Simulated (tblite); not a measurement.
**Geometry relaxation, with input and output: C5H13NSi (part 1 of 2)**

- system: C5H13NSi
- method: GFN2-xTB geometry optimisation, gas phase (tblite 0.8.0)

It belongs to a series of runs on one base structure; here: constitutional isomer.

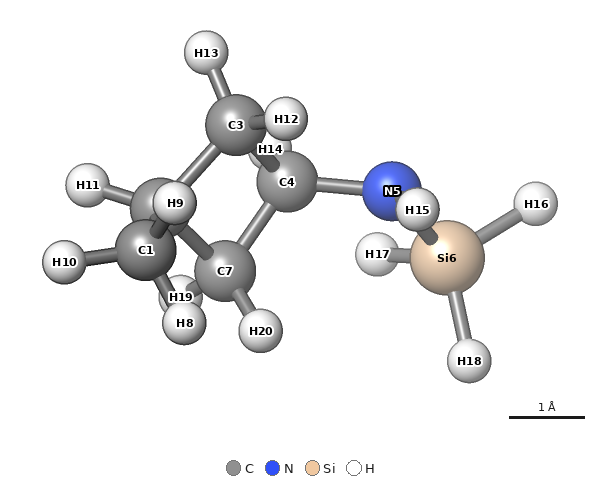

**Figure 1.** The structure as given in the input (ball-and-stick view, seen at a tilt; atoms are numbered from 1 in the order of the input). Bond lengths as drawn: C–C 1.49 to 1.52 Å, C–H 1.10 to 1.14 Å, C–N 1.42 Å, H–N 1.04 Å, H–Si 1.46 to 1.48 Å and N–Si 1.76 Å.

### The input
```
{"job": {"kind": "relax", "xc": "GFN2-xTB", "basis": "xTB"}, "charge": 0, "multiplicity": 1}
C     -2.476000     0.562800    -0.726700
C     -1.563100    -0.311600     0.055100
C     -0.620300    -1.164800    -0.772100
C      0.515700    -0.622100     0.030300
N      1.643000    -0.161300    -0.699500
Si     2.946900     0.449800     0.316800
C     -0.372000     0.397400     0.661000
H     -2.090000     1.603600    -0.663000
H     -2.553000     0.291200    -1.788000
H     -3.500900     0.529100    -0.275700
H     -2.151500    -0.946600     0.775500
H     -0.524900    -0.838800    -1.835700
H     -0.765400    -2.253400    -0.679800
H      0.871200    -1.379900     0.798200
H      1.423100     0.417800    -1.530800
H      4.208100    -0.096800    -0.180500
H      2.758700    -0.130400     1.666800
H      2.972200     1.908500     0.400300
H     -0.423600     0.335100     1.780300
H     -0.303500     1.421100     0.255000
```

The first line tells a small driver script what to run in tblite; the rest is the geometry in Å.

Hardware: 1 CPU thread, shared host.

Command:
```bash
OMP_NUM_THREADS=1 python <driver script> task.json out
```

### The program's output
```
step      E/eV     max force
  0    -598.08929    2.364
  1    -598.34469    0.741
  2    -598.40308    0.593
  3    -598.47059    0.524
  4    -598.49729    0.374
  5    -598.52284    0.288
  6    -598.53636    0.247
  7    -598.54613    0.186
  8    -598.55169    0.143
  9    -598.55671    0.141
 10    -598.56263    0.190
 11    -598.57029    0.225
 12    -598.57825    0.214
 13    -598.58465    0.159
 14    -598.58903    0.146
 15    -598.59249    0.167
 16    -598.59578    0.155
 17    -598.59893    0.142
 18    -598.60195    0.158
 19    -598.60506    0.146
 20    -598.60851    0.122
 21    -598.61212    0.135
 22    -598.61537    0.125
 23    -598.61810    0.139
 24    -598.62077    0.149
 25    -598.62406    0.157
 26    -598.62830    0.202
 27    -598.63269    0.168
 28    -598.63595    0.119
 29    -598.63791    0.093
 30    -598.63925    0.083
 31    -598.64047    0.083
 32    -598.64171    0.080
 33    -598.64304    0.093
 34    -598.64461    0.116
 35    -598.64660    0.124
 36    -598.64911    0.113
 37    -598.65220    0.114
 38    -598.65591    0.143
 39    -598.66044    0.153
 40    -598.66596    0.182
 41    -598.67242    0.224
 42    -598.67108    0.608
 43    -598.68490    0.218
 44    -598.69075    0.150
 45    -598.70337    0.208
 46    -598.70761    0.205
 47    -598.71690    0.191
 48    -598.72112    0.153
 49    -598.72276    0.373
 50    -598.73035    0.201
 51    -598.73457    0.156
 52    -598.74443    0.275
 53    -598.74776    0.147
 54    -598.75073    0.110
 55    -598.75474    0.173
 56    -598.75636    0.079
 57    -598.75763    0.070
 58    -598.75955    0.058
 59    -598.75996    0.058
 60    -598.76085    0.057
 61    -598.76141    0.083
 62    -598.76200    0.059
 63    -598.76250    0.058
 64    -598.76304    0.059
 65    -598.76356    0.066
 66    -598.76408    0.064
 67    -598.76455    0.049
 68    -598.76499    0.047
 69    -598.76545    0.059
 70    -598.76591    0.057
 71    -598.76633    0.044
 72    -598.76668    0.039
 73    -598.76702    0.042
 74    -598.76741    0.047
 75    -598.76791    0.054
 76    -598.76854    0.052
 77    -598.76922    0.051
 78    -598.76990    0.057
 79    -598.77052    0.058
 80    -598.77116    0.061
 81    -598.77176    0.054
 82    -598.77237    0.047
 83    -598.77290    0.049
 84    -598.77344    0.048
 85    -598.77401    0.057
 86    -598.77473    0.071
 87    -598.77552    0.070
 88    -598.77633    0.089
 89    -598.77693    0.081
 90    -598.77774    0.077
 91    -598.77848    0.074
 92    -598.77912    0.051
 93    -598.77954    0.048
 94    -598.78010    0.046
 95    -598.78059    0.070
 96    -598.78093    0.049
 97    -598.78110    0.027
 98    -598.78119    0.023
 99    -598.78128    0.022
100    -598.78134    0.017
101    -598.78136    0.011
102    -598.78139    0.012
103    -598.78142    0.012
104    -598.78145    0.013
105    -598.78148    0.014
106    -598.78151    0.011
107    -598.78153    0.011
108    -598.78156    0.013
109    -598.78161    0.024
110    -598.78169    0.034
111    -598.78180    0.031
112    -598.78194    0.028
113    -598.78208    0.028
114    -598.78223    0.031
115    -598.78241    0.038
116    -598.78257    0.030
117    -598.78268    0.022
118    -598.78274    0.018
119    -598.78280    0.021
120    -598.78287    0.020
121    -598.78294    0.017
122    -598.78301    0.018
123    -598.78306    0.021
124    -598.78311    0.022
125    -598.78318    0.022
126    -598.78325    0.020
127    -598.78330    0.013
128    -598.78334    0.014
129    -598.78338    0.014
130    -598.78342    0.017
131    -598.78346    0.015
132    -598.78348    0.015
133    -598.78350    0.012
134    -598.78352    0.008
```

### Trajectory as extended XYZ (Å, eV, eV/Å), 11 of the 135 frames kept, from step=0 to step=134
```
20
Properties=species:S:1:pos:R:3:forces:R:3 step=0 energy=-598.08929
C    -2.4760    0.5628   -0.7267   -1.5110   1.1950  -0.1200
C    -1.5631   -0.3116    0.0551   -1.1530  -1.1470   0.2550
C    -0.6203   -1.1648   -0.7721   -0.2180  -1.0160  -1.1930
C     0.5157   -0.6221    0.0303    1.6140  -1.1500   0.6870
N     1.6430   -0.1613   -0.6995    1.5980   0.8820  -0.0440
Si    2.9469    0.4498    0.3168   -0.2680  -0.5460  -0.2030
C    -0.3720    0.3974    0.6610   -1.0860   0.6730   1.9890
H    -2.0900    1.6036   -0.6630   -0.5930  -0.5090  -0.2420
H    -2.5530    0.2912   -1.7880   -0.0100   0.0130   0.3920
H    -3.5009    0.5291   -0.2757    0.7320   0.2840  -0.5820
H    -2.1515   -0.9466    0.7755    0.5930   0.5900  -0.4750
H    -0.5249   -0.8388   -1.8357   -0.3170  -0.4660   0.6640
H    -0.7654   -2.2534   -0.6798    0.0140   0.4060  -0.4360
H     0.8712   -1.3799    0.7982   -0.1420   0.7670  -0.8030
H     1.4231    0.4178   -1.5308   -0.0650  -0.6390   0.8350
H     4.2081   -0.0968   -0.1805   -0.0030   0.0830  -0.1830
H     2.7587   -0.1304    1.6668   -0.0100   0.2200  -0.2540
H     2.9722    1.9085    0.4003    0.0150   0.0820   0.0160
H    -0.4236    0.3351    1.7803    0.4190   0.7030  -0.8670
H    -0.3035    1.4211    0.2550    0.3920  -0.4250   0.5630
20
Properties=species:S:1:pos:R:3:forces:R:3 step=13 energy=-598.58465
C    -2.5676    0.5926   -0.7470   -0.0100  -0.0150  -0.0340
C    -1.6133   -0.3132    0.0294    0.0540   0.0040   0.0650
C    -0.6243   -1.1702   -0.7862   -0.0280  -0.0430  -0.1030
C     0.5411   -0.6663    0.0791   -0.0310  -0.0330  -0.0530
N     1.7089   -0.1596   -0.5949   -0.0310  -0.0230   0.0560
Si    3.0307    0.4562    0.3271   -0.0210  -0.0050  -0.0050
C    -0.4133    0.3638    0.7210    0.0890  -0.0210   0.0140
H    -2.2176    1.6224   -0.7454    0.0220  -0.0070  -0.0150
H    -2.6507    0.2692   -1.7801    0.0300  -0.0450  -0.0960
H    -3.5713    0.5812   -0.3312    0.0130   0.0030   0.1190
H    -2.1758   -0.9363    0.7250   -0.0070   0.0080   0.0400
H    -0.5561   -0.8634   -1.8254    0.0800   0.0960  -0.0990
H    -0.7871   -2.2442   -0.7594   -0.0470  -0.0570   0.0040
H     0.8826   -1.4307    0.7851   -0.0540   0.1370  -0.0190
H     1.4711    0.3429   -1.4406   -0.0340  -0.0900   0.0560
H     4.2598   -0.0316   -0.2908    0.0340  -0.0090  -0.0580
H     2.8344   -0.0679    1.6736    0.0940  -0.0490   0.0740
H     3.0589    1.9202    0.4124    0.0130   0.0700  -0.0150
H    -0.4089    0.3865    1.8092   -0.0840   0.0740  -0.0460
H    -0.2068    1.3591    0.3264   -0.0830   0.0030   0.1150
20
Properties=species:S:1:pos:R:3:forces:R:3 step=27 energy=-598.63269
C    -2.5995    0.5777   -0.7719    0.0400  -0.0750   0.0200
C    -1.6268   -0.3057    0.0071   -0.0290  -0.0930  -0.0630
C    -0.6093   -1.1269   -0.8099    0.0620   0.0350   0.0070
C     0.5107   -0.6594    0.1366   -0.0380   0.0640   0.1070
N     1.7168   -0.1963   -0.4832   -0.0050  -0.0360  -0.0420
Si    3.0864    0.4503    0.3304    0.0680   0.0420   0.0330
C    -0.4610    0.3780    0.7487   -0.1530   0.0090  -0.0700
H    -2.2099    1.5900   -0.8635   -0.0310  -0.0410  -0.0430
H    -2.7610    0.1804   -1.7731    0.0210  -0.0050   0.0280
H    -3.5679    0.6226   -0.2799    0.0260   0.0820   0.0480
H    -2.1722   -0.9679    0.6801   -0.0790   0.0250   0.0200
H    -0.4692   -0.7427   -1.8195   -0.0120   0.0460  -0.0050
H    -0.7872   -2.2007   -0.8729    0.0310   0.0660   0.0530
H     0.7782   -1.4123    0.8774    0.0630  -0.1020   0.0180
H     1.5262    0.2017   -1.3906   -0.0080   0.0270  -0.0680
H     4.2507    0.0176   -0.4448   -0.0040   0.0170  -0.0230
H     3.1037   -0.0948    1.6835   -0.0330  -0.0470   0.0080
H     3.0854    1.9219    0.4117   -0.0090  -0.0260   0.0280
H    -0.5334    0.3912    1.8359    0.0670   0.0320  -0.0770
H    -0.2660    1.3861    0.3852    0.0220  -0.0220   0.0220
20
Properties=species:S:1:pos:R:3:forces:R:3 step=40 energy=-598.66596
C    -2.5922    0.5499   -0.7865   -0.1320  -0.0140  -0.0380
C    -1.6392   -0.3260    0.0090   -0.0240   0.0270   0.0640
C    -0.5872   -1.1019   -0.8021   -0.0190   0.0520  -0.0130
C     0.5012   -0.6276    0.1717    0.1090  -0.0950  -0.1070
N     1.7116   -0.1758   -0.4532    0.0400   0.0780   0.0030
Si    3.1058    0.4362    0.3463   -0.0680  -0.0230  -0.0120
C    -0.5053    0.3953    0.7584    0.1730  -0.0330  -0.0470
H    -2.1213    1.4878   -1.0851   -0.0460  -0.1390   0.0010
H    -2.9216    0.0253   -1.6806   -0.0080   0.0000  -0.0500
H    -3.4771    0.7716   -0.1954    0.0030   0.1630   0.0130
H    -2.2163   -0.9771    0.6639    0.0480  -0.1110   0.0510
H    -0.4509   -0.6445   -1.7823    0.0140  -0.0890  -0.0490
H    -0.7124   -2.1777   -0.9227   -0.0590   0.0880   0.0560
H     0.7798   -1.3995    0.8939   -0.0810   0.0780   0.0860
H     1.5409    0.1656   -1.3893    0.0030   0.0440   0.0670
H     4.2215    0.1151   -0.5467    0.0040  -0.0110   0.0300
H     3.1570   -0.2522    1.6365    0.0340   0.0280  -0.0610
H     3.0976    1.8948    0.5568   -0.0210  -0.0230   0.0680
H    -0.5608    0.4620    1.8450   -0.0390  -0.0760  -0.1050
H    -0.3361    1.3893    0.3499    0.0670   0.0550   0.0420
20
Properties=species:S:1:pos:R:3:forces:R:3 step=54 energy=-598.75073
C    -2.6148    0.5009   -0.8059   -0.0250   0.0170  -0.0240
C    -1.6321   -0.3228    0.0020    0.0050   0.0150  -0.0240
C    -0.5842   -1.0973   -0.8143    0.0460  -0.0300   0.0150
C     0.5134   -0.5875    0.1317    0.0020   0.0570   0.0650
N     1.7189   -0.1152   -0.4772    0.0020  -0.0260  -0.0510
Si    3.1045    0.4095    0.3909    0.0060  -0.0020  -0.0020
C    -0.4930    0.4377    0.7085   -0.0310  -0.0030   0.0430
H    -2.0723    1.1729   -1.4685   -0.0770   0.0040  -0.0300
H    -3.2552   -0.1454   -1.4040    0.0550  -0.0040  -0.0280
H    -3.2539    1.0930   -0.1582   -0.0050   0.0740   0.0810
H    -2.1671   -0.9803    0.6913    0.0150   0.0440  -0.0090
H    -0.4637   -0.6875   -1.8164   -0.0230  -0.0310  -0.0200
H    -0.7100   -2.1734   -0.8804    0.0050  -0.0720  -0.0210
H     0.7935   -1.3303    0.8814   -0.0170   0.0050   0.0270
H     1.5328    0.3228   -1.3669    0.0140   0.0640  -0.0230
H     4.1934    0.2858   -0.5779    0.0140   0.0240   0.0290
H     3.2043   -0.4970    1.5303    0.0550  -0.0480   0.0080
H     3.0623    1.7866    0.9119   -0.0200   0.0060  -0.0120
H    -0.5431    0.4951    1.7927   -0.0160  -0.0100   0.0390
H    -0.3388    1.4432    0.3162   -0.0050  -0.0830  -0.0640
```

Time and hardware: the GFN2-xTB geometry optimisation behind this (20 atoms in its input) took 1.6 s of wall time on one thread of Arm Neoverse N1, with a peak memory of 0.18 GiB. The machine was shared, so the time is rough.
